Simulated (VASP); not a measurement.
# The band structure of 1T-TiSe₂ monolayer

1T-TiSe₂ monolayer; a = 3.462 Å in the plane. The plot shows bands calculated in VASP with the PBE functional and spin–orbit coupling (a plane-wave cutoff of 350 eV and 12 × 12 × 1 k-points). Dots are the computed points. Zero is the Fermi level.

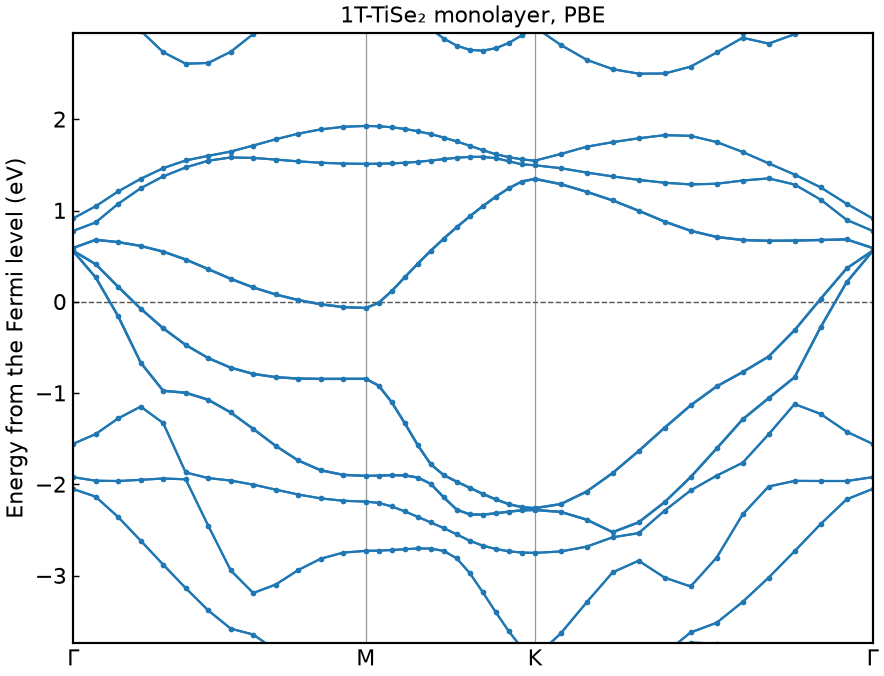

There is no gap: three bands pass through the Fermi level on the path, each holding both spins. The lowest of them runs from −2.52 eV between K and Γ (about 23 % of the way from K) to 0.56 eV at Γ. Another, higher up, runs from −2.26 eV at K to 0.56 eV at Γ.

Run time: 56 s on 4 MPI ranks of Intel Xeon Platinum 8488C (Sapphire Rapids), shared host (VASP, SCF and bands, PBE+D3(BJ), spin-orbit, TiSe2, 3 atoms, k-mesh 12×12×1, cutoff 350 eV).
